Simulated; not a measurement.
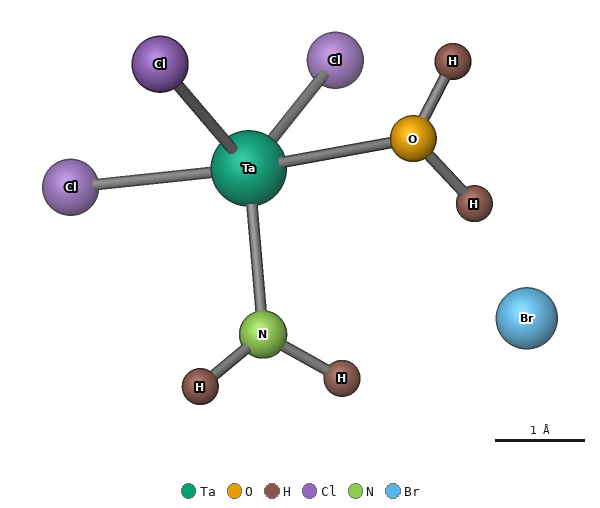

The structure as given in the input (ball-and-stick view, seen on its broad side). Sticks mark near contacts. Bond lengths as drawn: Cl–Ta 2.31 to 2.33 Å, H–N 1.03 to 1.05 Å, H–O 0.98 to 1.11 Å, N–Ta 1.93 Å and O–Ta 2.17 Å.

Molecular dynamics of TaNH4BrCl3O (part 1 of 5)

The run: molecular dynamics of TaNH4BrCl3O. Method and program: RKS PBE/def2-SVP.

It belongs to a series of runs on one base structure; here: dynamics from the highest image of the converged band.

## The input
```yaml
crystal:
  periodic: [false, false, false]
  atoms:
    - { symbol: Ta, position_ang: [-0.242098, -0.217694, 0.035307] }
    - { symbol: O, position_ang: [1.911065, -0.434396, 0.147254] }
    - { symbol: H, position_ang: [2.327749, -0.899779, 0.900516] }
    - { symbol: Cl, position_ang: [-0.139784, 0.210373, 2.318425] }
    - { symbol: "N", position_ang: [0.01833, 0.972372, -1.462026] }
    - { symbol: H, position_ang: [-0.414808, 0.895582, -2.392069] }
    - { symbol: H, position_ang: [0.664229, 1.789003, -1.344942] }
    - { symbol: Cl, position_ang: [-2.563686, -0.099353, 0.011844] }
    - { symbol: Cl, position_ang: [-0.257865, -2.421762, -0.642848] }
    - { symbol: Br, position_ang: [2.158139, 2.466397, 0.307243] }
    - { symbol: H, position_ang: [2.261628, 0.617459, 0.189197] }
basis:
  gaussian: { orbitals: def2-SVP }
hamiltonian:
  xc: pbe
md:
  timestep: 0.5
  n_steps: 200
  ensemble: nve
  temperature: 300.0
  initial_velocities: maxwell_boltzmann
  seed: 9087
```

Run on 4 threads of Intel Xeon (Granite Rapids), 32 GiB of memory available, shared host.

Run as:
```bash
dft run input.yaml --threads 4 --pin off --max-ram 5120MiB --backend cpu --events-out ev --progress --plain --runs-dir out
```

## Log
```
Engine: dft, x86_64-unknown-linux-gnu
Functional definition: PBE
  parameter kappa = 0.804
  parameter beta = 0.06672455060314922
  exchange = pbe_x(kappa = kappa, mu = beta*pi^2/3)
  correlation = pbe_c(beta = beta)
1781 factors; their error is unknown
mean field evaluation 1: about -112710.5448 eV, gradient 8.2e1 eV
mean field evaluation 2: about -112443.8578 eV, gradient 3.0e2 eV
mean field evaluation 4: about -112710.4492 eV, gradient 7.2e1 eV
mean field evaluation 8: about -112723.9967 eV, gradient 8.0e-1 eV
mean field evaluation 16: about -112723.8691 eV, gradient 4.9e-3 eV
mean field -112723.86910169 eV, -4142.5257825044 hartree, gradient 2.0e-5 eV, S^2 0.000000; 0 other end points of the search recorded, 0 dependent functions left out
the calculation of the forces begins
reference -112723.86916600 eV, -4142.5257848676 hartree; 59, 59 occupied and 107, 107 virtual orbitals, 1781 factors
md step     0: t =     0.00 fs  T =   300.0 K  F+E_penalty+E_count = -112723.86910169 eV  E_kin = 0.349002 eV  conserved = -112723.52009969 eV  (35 SCF iters)
these checks for a lower state are left out or cut short: starts, cluster_reference, orbital_swaps, neighbouring_geometries, increment
1781 factors; their error is unknown
mean field -112723.86257135 eV, -4142.5255425187 hartree, gradient 1.8e-5 eV, S^2 0.000000; 0 other end points of the search recorded, 0 dependent functions left out
the calculation of the forces begins
reference -112723.86263565 eV, -4142.5255448817 hartree; 59, 59 occupied and 107, 107 virtual orbitals, 1781 factors
md step     1: t =     0.50 fs  T =   294.6 K  F+E_penalty+E_count = -112723.86257135 eV  E_kin = 0.342671 eV  conserved = -112723.51990061 eV  (35 SCF iters)
[... from here on the SCF iterations and repeated set-up lines of each step are left out, up to the last step ...]
md step     2: t =     1.00 fs  T =   280.3 K  F+E_penalty+E_count = -112723.84564066 eV  E_kin = 0.326107 eV  conserved = -112723.51953407 eV  (35 SCF iters)
md step     3: t =     1.50 fs  T =   261.9 K  F+E_penalty+E_count = -112723.82386910 eV  E_kin = 0.304726 eV  conserved = -112723.51914328 eV  (35 SCF iters)
md step     4: t =     2.00 fs  T =   244.6 K  F+E_penalty+E_count = -112723.80334323 eV  E_kin = 0.284508 eV  conserved = -112723.51883558 eV  (34 SCF iters)
md step     5: t =     2.50 fs  T =   232.3 K  F+E_penalty+E_count = -112723.78892712 eV  E_kin = 0.270253 eV  conserved = -112723.51867442 eV  (34 SCF iters)
md step     6: t =     3.00 fs  T =   227.4 K  F+E_penalty+E_count = -112723.78318878 eV  E_kin = 0.264502 eV  conserved = -112723.51868660 eV  (33 SCF iters)
md step     7: t =     3.50 fs  T =   229.6 K  F+E_penalty+E_count = -112723.78593232 eV  E_kin = 0.267063 eV  conserved = -112723.51886935 eV  (33 SCF iters)
md step     8: t =     4.00 fs  T =   236.4 K  F+E_penalty+E_count = -112723.79425274 eV  E_kin = 0.275064 eV  conserved = -112723.51918873 eV  (33 SCF iters)
md step     9: t =     4.50 fs  T =   243.8 K  F+E_penalty+E_count = -112723.80313470 eV  E_kin = 0.283565 eV  conserved = -112723.51956939 eV  (33 SCF iters)
md step    10: t =     5.00 fs  T =   246.5 K  F+E_penalty+E_count = -112723.80670482 eV  E_kin = 0.286813 eV  conserved = -112723.51989230 eV  (33 SCF iters)
md step    11: t =     5.50 fs  T =   240.8 K  F+E_penalty+E_count = -112723.80014947 eV  E_kin = 0.280136 eV  conserved = -112723.52001339 eV  (33 SCF iters)
md step    12: t =     6.00 fs  T =   225.3 K  F+E_penalty+E_count = -112723.78193379 eV  E_kin = 0.262109 eV  conserved = -112723.51982447 eV  (33 SCF iters)
md step    13: t =     6.50 fs  T =   202.8 K  F+E_penalty+E_count = -112723.75532817 eV  E_kin = 0.235977 eV  conserved = -112723.51935147 eV  (33 SCF iters)
md step    14: t =     7.00 fs  T =   179.7 K  F+E_penalty+E_count = -112723.72785133 eV  E_kin = 0.209050 eV  conserved = -112723.51880115 eV  (33 SCF iters)
md step    15: t =     7.50 fs  T =   162.9 K  F+E_penalty+E_count = -112723.70803360 eV  E_kin = 0.189561 eV  conserved = -112723.51847261 eV  (33 SCF iters)
md step    16: t =     8.00 fs  T =   156.8 K  F+E_penalty+E_count = -112723.70093546 eV  E_kin = 0.182388 eV  conserved = -112723.51854742 eV  (32 SCF iters)
md step    17: t =     8.50 fs  T =   160.3 K  F+E_penalty+E_count = -112723.70544988 eV  E_kin = 0.186496 eV  conserved = -112723.51895344 eV  (33 SCF iters)
md step    18: t =     9.00 fs  T =   168.4 K  F+E_penalty+E_count = -112723.71533298 eV  E_kin = 0.195893 eV  conserved = -112723.51944022 eV  (33 SCF iters)
md step    19: t =     9.50 fs  T =   174.6 K  F+E_penalty+E_count = -112723.72292437 eV  E_kin = 0.203154 eV  conserved = -112723.51977073 eV  (33 SCF iters)
md step    20: t =    10.00 fs  T =   174.5 K  F+E_penalty+E_count = -112723.72280233 eV  E_kin = 0.202961 eV  conserved = -112723.51984176 eV  (35 SCF iters)
md step    21: t =    10.50 fs  T =   166.6 K  F+E_penalty+E_count = -112723.71350309 eV  E_kin = 0.193821 eV  conserved = -112723.51968253 eV  (34 SCF iters)
md step    22: t =    11.00 fs  T =   152.9 K  F+E_penalty+E_count = -112723.69721581 eV  E_kin = 0.177826 eV  conserved = -112723.51938936 eV  (34 SCF iters)
md step    23: t =    11.50 fs  T =   136.9 K  F+E_penalty+E_count = -112723.67834752 eV  E_kin = 0.159278 eV  conserved = -112723.51906991 eV  (35 SCF iters)
md step    24: t =    12.00 fs  T =   122.9 K  F+E_penalty+E_count = -112723.66183109 eV  E_kin = 0.143018 eV  conserved = -112723.51881308 eV  (34 SCF iters)
md step    25: t =    12.50 fs  T =   114.3 K  F+E_penalty+E_count = -112723.65168141 eV  E_kin = 0.133002 eV  conserved = -112723.51867955 eV  (34 SCF iters)
md step    26: t =    13.00 fs  T =   112.9 K  F+E_penalty+E_count = -112723.64999159 eV  E_kin = 0.131292 eV  conserved = -112723.51869996 eV  (34 SCF iters)
md step    27: t =    13.50 fs  T =   118.2 K  F+E_penalty+E_count = -112723.65642104 eV  E_kin = 0.137546 eV  conserved = -112723.51887549 eV  (34 SCF iters)
md step    28: t =    14.00 fs  T =   128.1 K  F+E_penalty+E_count = -112723.66820426 eV  E_kin = 0.149034 eV  conserved = -112723.51917073 eV  (34 SCF iters)
md step    29: t =    14.50 fs  T =   138.6 K  F+E_penalty+E_count = -112723.68076236 eV  E_kin = 0.161256 eV  conserved = -112723.51950663 eV  (34 SCF iters)
md step    30: t =    15.00 fs  T =   145.5 K  F+E_penalty+E_count = -112723.68899121 eV  E_kin = 0.169225 eV  conserved = -112723.51976653 eV  (34 SCF iters)
md step    31: t =    15.50 fs  T =   145.5 K  F+E_penalty+E_count = -112723.68910687 eV  E_kin = 0.169280 eV  conserved = -112723.51982666 eV  (34 SCF iters)
md step    32: t =    16.00 fs  T =   138.3 K  F+E_penalty+E_count = -112723.68050257 eV  E_kin = 0.160876 eV  conserved = -112723.51962675 eV  (34 SCF iters)
md step    33: t =    16.50 fs  T =   126.6 K  F+E_penalty+E_count = -112723.66655579 eV  E_kin = 0.147317 eV  conserved = -112723.51923857 eV  (34 SCF iters)
md step    34: t =    17.00 fs  T =   115.7 K  F+E_penalty+E_count = -112723.65340669 eV  E_kin = 0.134542 eV  conserved = -112723.51886480 eV  (34 SCF iters)
md step    35: t =    17.50 fs  T =   110.2 K  F+E_penalty+E_count = -112723.64688043 eV  E_kin = 0.128169 eV  conserved = -112723.51871107 eV  (34 SCF iters)
md step    36: t =    18.00 fs  T =   112.2 K  F+E_penalty+E_count = -112723.64941154 eV  E_kin = 0.130573 eV  conserved = -112723.51883837 eV  (34 SCF iters)
md step    37: t =    18.50 fs  T =   120.3 K  F+E_penalty+E_count = -112723.65909631 eV  E_kin = 0.139958 eV  conserved = -112723.51913863 eV  (34 SCF iters)
md step    38: t =    19.00 fs  T =   130.5 K  F+E_penalty+E_count = -112723.67125111 eV  E_kin = 0.151807 eV  conserved = -112723.51944426 eV  (34 SCF iters)
md step    39: t =    19.50 fs  T =   138.7 K  F+E_penalty+E_count = -112723.68095839 eV  E_kin = 0.161323 eV  conserved = -112723.51963541 eV  (34 SCF iters)
md step    40: t =    20.00 fs  T =   142.1 K  F+E_penalty+E_count = -112723.68498619 eV  E_kin = 0.165316 eV  conserved = -112723.51966981 eV  (34 SCF iters)
md step    41: t =    20.50 fs  T =   140.1 K  F+E_penalty+E_count = -112723.68255180 eV  E_kin = 0.162991 eV  conserved = -112723.51956057 eV  (35 SCF iters)
md step    42: t =    21.00 fs  T =   133.9 K  F+E_penalty+E_count = -112723.67517252 eV  E_kin = 0.155817 eV  conserved = -112723.51935507 eV  (33 SCF iters)
md step    43: t =    21.50 fs  T =   126.2 K  F+E_penalty+E_count = -112723.66593234 eV  E_kin = 0.146812 eV  conserved = -112723.51912035 eV  (34 SCF iters)
md step    44: t =    22.00 fs  T =   119.9 K  F+E_penalty+E_count = -112723.65841977 eV  E_kin = 0.139492 eV  conserved = -112723.51892769 eV  (34 SCF iters)
md step    45: t =    22.50 fs  T =   117.6 K  F+E_penalty+E_count = -112723.65559714 eV  E_kin = 0.136762 eV  conserved = -112723.51883502 eV  (34 SCF iters)
md step    46: t =    23.00 fs  T =   120.3 K  F+E_penalty+E_count = -112723.65887679 eV  E_kin = 0.140003 eV  conserved = -112723.51887400 eV  (34 SCF iters)
md step    47: t =    23.50 fs  T =   127.7 K  F+E_penalty+E_count = -112723.66763079 eV  E_kin = 0.148591 eV  conserved = -112723.51903934 eV  (33 SCF iters)
md step    48: t =    24.00 fs  T =   137.6 K  F+E_penalty+E_count = -112723.67930188 eV  E_kin = 0.160020 eV  conserved = -112723.51928178 eV  (34 SCF iters)
md step    49: t =    24.50 fs  T =   146.7 K  F+E_penalty+E_count = -112723.69020899 eV  E_kin = 0.170698 eV  conserved = -112723.51951108 eV  (34 SCF iters)
md step    50: t =    25.00 fs  T =   152.5 K  F+E_penalty+E_count = -112723.69697302 eV  E_kin = 0.177354 eV  conserved = -112723.51961942 eV  (34 SCF iters)
md step    51: t =    25.50 fs  T =   153.5 K  F+E_penalty+E_count = -112723.69814455 eV  E_kin = 0.178606 eV  conserved = -112723.51953883 eV  (34 SCF iters)
md step    52: t =    26.00 fs  T =   151.2 K  F+E_penalty+E_count = -112723.69515998 eV  E_kin = 0.175855 eV  conserved = -112723.51930539 eV  (34 SCF iters)
md step    53: t =    26.50 fs  T =   148.4 K  F+E_penalty+E_count = -112723.69169894 eV  E_kin = 0.172628 eV  conserved = -112723.51907049 eV  (34 SCF iters)
md step    54: t =    27.00 fs  T =   148.2 K  F+E_penalty+E_count = -112723.69139641 eV  E_kin = 0.172398 eV  conserved = -112723.51899889 eV  (34 SCF iters)
md step    55: t =    27.50 fs  T =   151.5 K  F+E_penalty+E_count = -112723.69541966 eV  E_kin = 0.176293 eV  conserved = -112723.51912671 eV  (33 SCF iters)
md step    56: t =    28.00 fs  T =   157.0 K  F+E_penalty+E_count = -112723.70193689 eV  E_kin = 0.182608 eV  conserved = -112723.51932901 eV  (34 SCF iters)
md step    57: t =    28.50 fs  T =   162.0 K  F+E_penalty+E_count = -112723.70790032 eV  E_kin = 0.188451 eV  conserved = -112723.51944915 eV  (34 SCF iters)
md step    58: t =    29.00 fs  T =   165.0 K  F+E_penalty+E_count = -112723.71135221 eV  E_kin = 0.191917 eV  conserved = -112723.51943518 eV  (34 SCF iters)
md step    59: t =    29.50 fs  T =   165.8 K  F+E_penalty+E_count = -112723.71228180 eV  E_kin = 0.192934 eV  conserved = -112723.51934734 eV  (34 SCF iters)
md step    60: t =    30.00 fs  T =   165.5 K  F+E_penalty+E_count = -112723.71185070 eV  E_kin = 0.192587 eV  conserved = -112723.51926386 eV  (34 SCF iters)
md step    61: t =    30.50 fs  T =   165.1 K  F+E_penalty+E_count = -112723.71126260 eV  E_kin = 0.192051 eV  conserved = -112723.51921195 eV  (34 SCF iters)
md step    62: t =    31.00 fs  T =   165.1 K  F+E_penalty+E_count = -112723.71130027 eV  E_kin = 0.192125 eV  conserved = -112723.51917553 eV  (34 SCF iters)
md step    63: t =    31.50 fs  T =   166.2 K  F+E_penalty+E_count = -112723.71248227 eV  E_kin = 0.193342 eV  conserved = -112723.51914052 eV  (34 SCF iters)
md step    64: t =    32.00 fs  T =   168.6 K  F+E_penalty+E_count = -112723.71523397 eV  E_kin = 0.196114 eV  conserved = -112723.51911997 eV  (34 SCF iters)
md step    65: t =    32.50 fs  T =   172.4 K  F+E_penalty+E_count = -112723.71971774 eV  E_kin = 0.200577 eV  conserved = -112723.51914035 eV  (35 SCF iters)
md step    66: t =    33.00 fs  T =   177.3 K  F+E_penalty+E_count = -112723.72547528 eV  E_kin = 0.206260 eV  conserved = -112723.51921554 eV  (33 SCF iters)
md step    67: t =    33.50 fs  T =   182.2 K  F+E_penalty+E_count = -112723.73127308 eV  E_kin = 0.211949 eV  conserved = -112723.51932391 eV  (35 SCF iters)
md step    68: t =    34.00 fs  T =   185.7 K  F+E_penalty+E_count = -112723.73547853 eV  E_kin = 0.216073 eV  conserved = -112723.51940503 eV  (34 SCF iters)
md step    69: t =    34.50 fs  T =   187.1 K  F+E_penalty+E_count = -112723.73698931 eV  E_kin = 0.217603 eV  conserved = -112723.51938638 eV  (34 SCF iters)
md step    70: t =    35.00 fs  T =   186.6 K  F+E_penalty+E_count = -112723.73629007 eV  E_kin = 0.217053 eV  conserved = -112723.51923750 eV  (34 SCF iters)
md step    71: t =    35.50 fs  T =   186.4 K  F+E_penalty+E_count = -112723.73581553 eV  E_kin = 0.216791 eV  conserved = -112723.51902408 eV  (34 SCF iters)
md step    72: t =    36.00 fs  T =   189.1 K  F+E_penalty+E_count = -112723.73887657 eV  E_kin = 0.219977 eV  conserved = -112723.51889909 eV  (34 SCF iters)
md step    73: t =    36.50 fs  T =   196.3 K  F+E_penalty+E_count = -112723.74735884 eV  E_kin = 0.228360 eV  conserved = -112723.51899912 eV  (34 SCF iters)
md step    74: t =    37.00 fs  T =   206.7 K  F+E_penalty+E_count = -112723.75974882 eV  E_kin = 0.240436 eV  conserved = -112723.51931332 eV  (35 SCF iters)
md step    75: t =    37.50 fs  T =   216.3 K  F+E_penalty+E_count = -112723.77134652 eV  E_kin = 0.251685 eV  conserved = -112723.51966175 eV  (34 SCF iters)
md step    76: t =    38.00 fs  T =   221.0 K  F+E_penalty+E_count = -112723.77694787 eV  E_kin = 0.257127 eV  conserved = -112723.51982061 eV  (34 SCF iters)
md step    77: t =    38.50 fs  T =   218.8 K  F+E_penalty+E_count = -112723.77417085 eV  E_kin = 0.254486 eV  conserved = -112723.51968497 eV  (34 SCF iters)
md step    78: t =    39.00 fs  T =   211.2 K  F+E_penalty+E_count = -112723.76503837 eV  E_kin = 0.245703 eV  conserved = -112723.51933564 eV  (34 SCF iters)
md step    79: t =    39.50 fs  T =   202.7 K  F+E_penalty+E_count = -112723.75481168 eV  E_kin = 0.235841 eV  conserved = -112723.51897056 eV  (34 SCF iters)
md step    80: t =    40.00 fs  T =   197.9 K  F+E_penalty+E_count = -112723.74903835 eV  E_kin = 0.230268 eV  conserved = -112723.51877039 eV  (34 SCF iters)
md step    81: t =    40.50 fs  T =   199.4 K  F+E_penalty+E_count = -112723.75081334 eV  E_kin = 0.232018 eV  conserved = -112723.51879532 eV  (35 SCF iters)
md step    82: t =    41.00 fs  T =   207.0 K  F+E_penalty+E_count = -112723.75979042 eV  E_kin = 0.240807 eV  conserved = -112723.51898294 eV  (34 SCF iters)
md step    83: t =    41.50 fs  T =   218.2 K  F+E_penalty+E_count = -112723.77303184 eV  E_kin = 0.253808 eV  conserved = -112723.51922404 eV  (34 SCF iters)
md step    84: t =    42.00 fs  T =   229.7 K  F+E_penalty+E_count = -112723.78664094 eV  E_kin = 0.267205 eV  conserved = -112723.51943574 eV  (35 SCF iters)
md step    85: t =    42.50 fs  T =   238.6 K  F+E_penalty+E_count = -112723.79710256 eV  E_kin = 0.277524 eV  conserved = -112723.51957874 eV  (35 SCF iters)
md step    86: t =    43.00 fs  T =   242.7 K  F+E_penalty+E_count = -112723.80201050 eV  E_kin = 0.282378 eV  conserved = -112723.51963249 eV  (35 SCF iters)
md step    87: t =    43.50 fs  T =   241.5 K  F+E_penalty+E_count = -112723.80048295 eV  E_kin = 0.280912 eV  conserved = -112723.51957110 eV  (34 SCF iters)
md step    88: t =    44.00 fs  T =   235.7 K  F+E_penalty+E_count = -112723.79357917 eV  E_kin = 0.274207 eV  conserved = -112723.51937201 eV  (35 SCF iters)
md step    89: t =    44.50 fs  T =   228.2 K  F+E_penalty+E_count = -112723.78456490 eV  E_kin = 0.265506 eV  conserved = -112723.51905914 eV  (34 SCF iters)
md step    90: t =    45.00 fs  T =   223.2 K  F+E_penalty+E_count = -112723.77841630 eV  E_kin = 0.259676 eV  conserved = -112723.51874030 eV  (34 SCF iters)
md step    91: t =    45.50 fs  T =   224.8 K  F+E_penalty+E_count = -112723.78008100 eV  E_kin = 0.261499 eV  conserved = -112723.51858241 eV  (35 SCF iters)
md step    92: t =    46.00 fs  T =   234.9 K  F+E_penalty+E_count = -112723.79194080 eV  E_kin = 0.273230 eV  conserved = -112723.51871054 eV  (35 SCF iters)
md step    93: t =    46.50 fs  T =   251.7 K  F+E_penalty+E_count = -112723.81197765 eV  E_kin = 0.292871 eV  conserved = -112723.51910688 eV  (35 SCF iters)
md step    94: t =    47.00 fs  T =   270.3 K  F+E_penalty+E_count = -112723.83410312 eV  E_kin = 0.314499 eV  conserved = -112723.51960436 eV  (34 SCF iters)
md step    95: t =    47.50 fs  T =   284.3 K  F+E_penalty+E_count = -112723.85071554 eV  E_kin = 0.330733 eV  conserved = -112723.51998303 eV  (34 SCF iters)
md step    96: t =    48.00 fs  T =   288.8 K  F+E_penalty+E_count = -112723.85607897 eV  E_kin = 0.335999 eV  conserved = -112723.52007994 eV  (34 SCF iters)
md step    97: t =    48.50 fs  T =   282.8 K  F+E_penalty+E_count = -112723.84885815 eV  E_kin = 0.329010 eV  conserved = -112723.51984780 eV  (34 SCF iters)
md step    98: t =    49.00 fs  T =   269.5 K  F+E_penalty+E_count = -112723.83283490 eV  E_kin = 0.313464 eV  conserved = -112723.51937088 eV  (35 SCF iters)
md step    99: t =    49.50 fs  T =   255.0 K  F+E_penalty+E_count = -112723.81554273 eV  E_kin = 0.296696 eV  conserved = -112723.51884683 eV  (35 SCF iters)
md step   100: t =    50.00 fs  T =   246.4 K  F+E_penalty+E_count = -112723.80516468 eV  E_kin = 0.286650 eV  conserved = -112723.51851446 eV  (34 SCF iters)
md step   101: t =    50.50 fs  T =   247.9 K  F+E_penalty+E_count = -112723.80687017 eV  E_kin = 0.288341 eV  conserved = -112723.51852936 eV  (34 SCF iters)
md step   102: t =    51.00 fs  T =   259.2 K  F+E_penalty+E_count = -112723.82044722 eV  E_kin = 0.301575 eV  conserved = -112723.51887221 eV  (34 SCF iters)
md step   103: t =    51.50 fs  T =   276.1 K  F+E_penalty+E_count = -112723.84057897 eV  E_kin = 0.321209 eV  conserved = -112723.51936988 eV  (34 SCF iters)
md step   104: t =    52.00 fs  T =   292.0 K  F+E_penalty+E_count = -112723.85945938 eV  E_kin = 0.339651 eV  conserved = -112723.51980818 eV  (35 SCF iters)
md step   105: t =    52.50 fs  T =   300.9 K  F+E_penalty+E_count = -112723.87011719 eV  E_kin = 0.350086 eV  conserved = -112723.52003083 eV  (35 SCF iters)
md step   106: t =    53.00 fs  T =   300.0 K  F+E_penalty+E_count = -112723.86893484 eV  E_kin = 0.348964 eV  conserved = -112723.51997092 eV  (35 SCF iters)
md step   107: t =    53.50 fs  T =   289.8 K  F+E_penalty+E_count = -112723.85677223 eV  E_kin = 0.337125 eV  conserved = -112723.51964717 eV  (33 SCF iters)
md step   108: t =    54.00 fs  T =   274.6 K  F+E_penalty+E_count = -112723.83866659 eV  E_kin = 0.319501 eV  conserved = -112723.51916549 eV  (34 SCF iters)
md step   109: t =    54.50 fs  T =   260.8 K  F+E_penalty+E_count = -112723.82211395 eV  E_kin = 0.303404 eV  conserved = -112723.51870993 eV  (35 SCF iters)
```

Run time: the PBE/def2-SVP dynamics run behind this (11 atoms in its input) took 6.1 min on 4 threads of Intel Xeon 6975P-C (Granite Rapids). The machine was shared, and the program was a development build.
